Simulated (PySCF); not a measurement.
## Electronic structure of C3H6OSi (SMILES CC1=CO[SiH2]1) in real space

```yaml
atoms:
  - { symbol: C, position_ang: [1.6551, 0.1350, -0.1900] }
  - { symbol: C, position_ang: [0.1924, -0.0837, -0.0533] }
  - { symbol: C, position_ang: [-0.5598, -1.1641, -0.2674] }
  - { symbol: O, position_ang: [-1.8772, -0.8112, 0.0169] }
  - { symbol: Si, position_ang: [-1.4325, 0.7732, 0.4211] }
  - { symbol: H, position_ang: [1.8580, 0.9250, -0.9127] }
  - { symbol: H, position_ang: [2.0866, 0.4393, 0.7632] }
  - { symbol: H, position_ang: [2.1457, -0.7788, -0.5218] }
  - { symbol: H, position_ang: [-0.3728, -2.1747, -0.5892] }
  - { symbol: H, position_ang: [-2.0068, 1.7166, -0.5221] }
  - { symbol: H, position_ang: [-1.6833, 1.0261, 1.8292] }
```

Geometry: GFN2-xTB.

The calculation used PySCF 2.14.0, CAM-B3LYP/def2-SVPD, SCF density, gas phase.

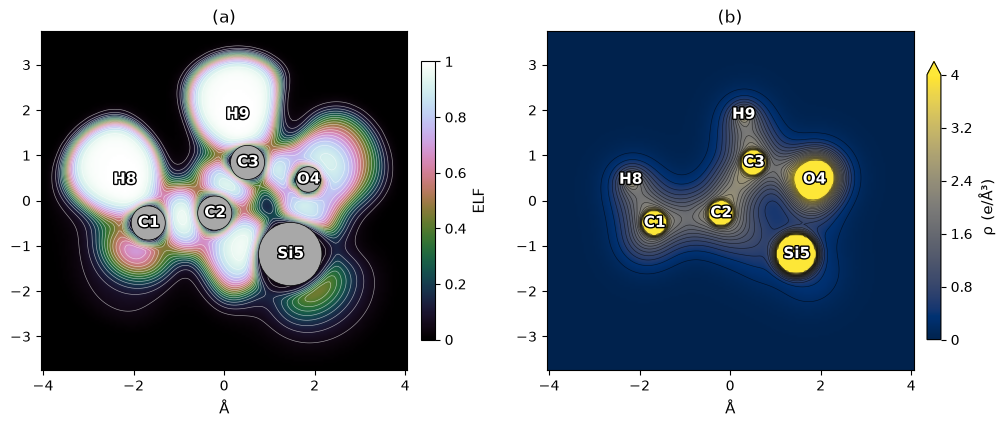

Figure 1. (a) ELF; (b) total electron density on the plane of atoms C2, C3 and O4. Grey discs cover the atomic cores in the ELF map.

> Interpret the plot.

The plane passes through C, O, Si and H nuclei.
C–C (1.33 Å): ρ is about 2.3 e/Å³ halfway; the ELF peaks at about 0.90 between the atoms: a short, multiple covalent bond.
C–O (1.39 Å): ρ is about 2.2 e/Å³ halfway, with its minimum of 1.8 e/Å³ about 0.5 Å from C; the ELF peaks at about 0.90 between the atoms; a polar covalent bond.
Si–O (1.69 Å): the density is about 1.1 e/Å³ at the midpoint; the ELF peaks at about 0.90 between the atoms: a polar covalent bond.
C–Si (1.90 Å): the density is about 0.88 e/Å³ at the midpoint; the ELF peaks at about 0.90 between the atoms: a covalent bond.
C–H (1.08 Å): ρ is about 2.1 e/Å³ halfway; the ELF climbs to about 1 towards the hydrogen, as it does in any bond to H; an ordinary covalent bond to hydrogen.
The ELF also peaks beside O4, away from the bonds: lone-pair regions.

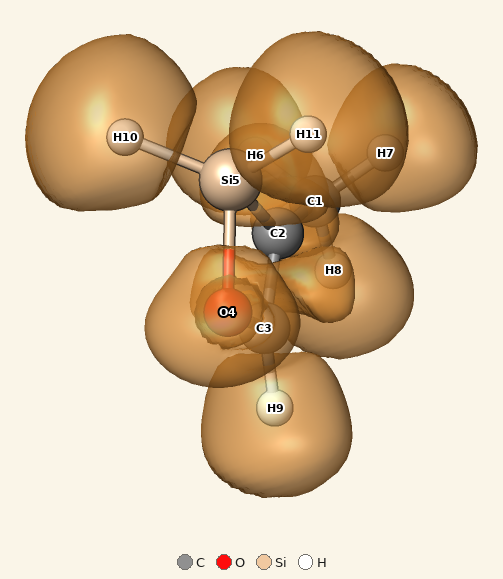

Figure 2. Isosurface of the electron localisation function at 0.75 (orange), seen at an oblique angle. Core shells and regions of very low density are left out.

> What do the ELF domains correspond to?

The surface consists of two regions between bonded C–C atoms (shared pairs), one region between bonded C–Si atoms (shared pairs), six regions around hydrogen nuclei and one region on O in which the atom's valence shell and bonds are merged.

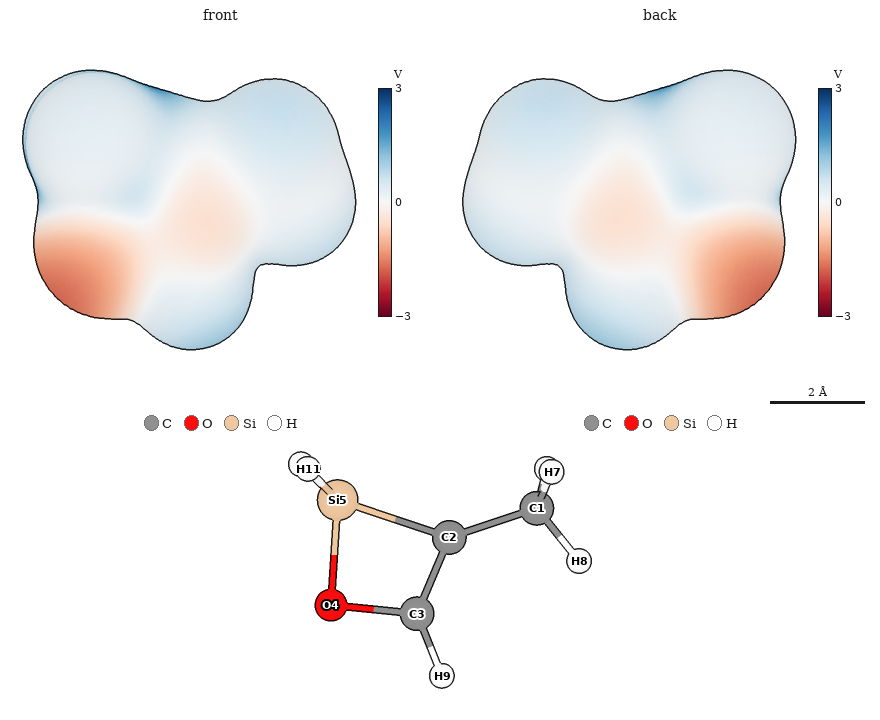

Figure 3. The molecular electrostatic potential painted on the density surface at 0.002 e/bohr³, seen from the front and from behind; the colour scale runs from red (negative) to blue (positive). The bare structure is drawn below in the same view.

> Which sites attract a positive test charge, and which a negative one?

A positive charge is drawn to the negative regions and a negative charge to the positive ones. The most negative region (about −1.7 V) lies over O4, the most positive (about +2.2 V) over Si5. O4 is a likely acceptor of a hydrogen bond.

> How polar is the molecule by this calculation?

Its dipole moment is 1.69 D.

The TDDFT CAM-B3LYP/def2-SVPD run behind this (11 atoms in its input) took 27 s (wall time) on one thread of Arm Neoverse V1, with a peak memory of 0.68 GiB. The host was shared with other jobs.
